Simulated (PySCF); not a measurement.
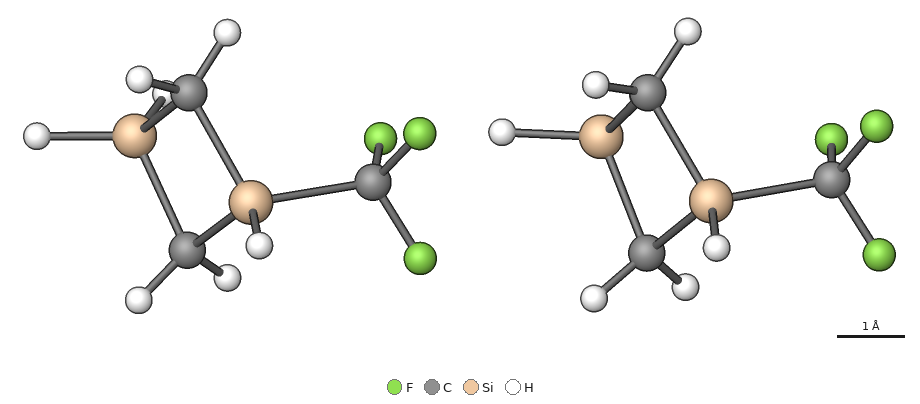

Two geometries of C₃H₇F₃Si₂, drawn at one scale. One is the start of a relaxation, the other its converged end. Style: ball-and-stick. Shown at a tilt.

Computed with PBE0-D3(BJ)/def2-SVP geometry optimisation, gas phase in PySCF. 

> Which geometry has the lower energy?

The right one is the relaxed one. The start comes from GFN2-xTB. Its atoms were then displaced at random by about 0.01 Å. Over 10 geometry steps the energy falls by 4.94 kcal/mol. An H atom moves most after the best rigid fit: 0.26 Å. Largest moves by element: H 0.26 Å, F 0.16 Å, Si 0.10 Å, C 0.07 Å. Near-neighbour distances that change, for instance: H–Si 1.442 → 1.492 Å, H–Si 1.468 → 1.495 Å, C–H 1.074 → 1.099 Å, C–Si 1.907 → 1.890 Å. Bond angles that change, for instance: C–Si–H 124.6° → 119.7°, Si–C–Si 91.4° → 87.3°, F–C–Si 114.3° → 110.3°.

Timing: the PBE0-D3(BJ)/def2-SVP geometry optimisation behind this (15 atoms in its input) needed 1.9 min on one thread of Arm Neoverse V2, with a peak memory of 0.63 GiB. The host was shared with other jobs.
